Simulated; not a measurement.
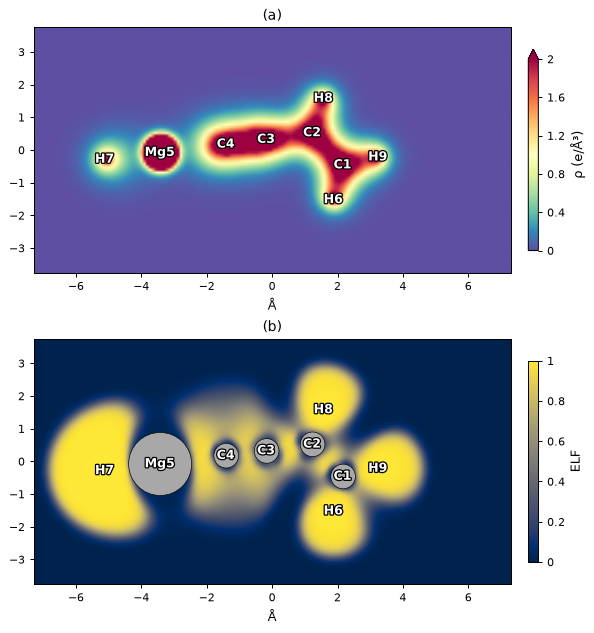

Figure. C4H4Mg (SMILES C=CC#[C][MgH]). (a) total electron density; (b) ELF on the molecular plane. Grey discs cover the atomic cores in the ELF map.

Geometry: PBE-D3(BJ)/def2-SVP.

Method: isolated molecule in a Gaussian basis; Kohn-Sham density functional theory, functional PBE0.

```yaml
atoms:
  - { symbol: C, position_ang: [-0.1389, 1.1934, 2.2820] }
  - { symbol: C, position_ang: [-0.6253, 1.6026, 1.0848] }
  - { symbol: C, position_ang: [-0.5549, 0.8630, -0.1268] }
  - { symbol: C, position_ang: [-0.5081, 0.2385, -1.2027] }
  - { symbol: Mg, position_ang: [-0.4243, -0.7935, -2.9546] }
  - { symbol: H, position_ang: [0.3626, 0.2198, 2.3937] }
  - { symbol: H, position_ang: [-0.3555, -1.6541, -4.4197] }
  - { symbol: H, position_ang: [-1.1216, 2.5897, 1.0225] }
  - { symbol: H, position_ang: [-0.2347, 1.8288, 3.1752] }
```

**Read the bonding off the picture.**

- The plane passes through C, Mg and H nuclei.
- C–C (1.24 Å): ρ is about 2.7 e/Å³ halfway; the ELF peaks at about 0.90 between the atoms; a short, multiple covalent bond.
- C–Mg (2.03 Å): the density is about 0.5 e/Å³ at the midpoint; the ELF peaks at about 0.95 in the valence shell of C, 0.8 Å from its nucleus, and is about 0.70 at the midpoint.
- C–H (1.10 Å): ρ is about 2 e/Å³ halfway; the ELF climbs to about 1 towards the hydrogen, as it does in any bond to H; an ordinary covalent bond to hydrogen.
- C–C (1.36 Å): ρ at the midpoint is about 2.3 e/Å³; the ELF peaks at about 0.95 between the atoms, as expected for a covalent bond.
- C–C (1.42 Å): ρ at the midpoint is about 2 e/Å³; the ELF peaks at about 0.95 between the atoms: a covalent bond.

Run time: the run behind this (9 atoms in its input) took 27 s of wall time on one thread of Intel Xeon at 2.5 GHz (Skylake/Cascade Lake). Launch command: `dft run input.yaml --threads 1 --pin off --max-ram 2610MiB --events-out events.jsonl --progress --plain --runs-dir runs`. The host was shared, so the time is rough. The program was a development build.
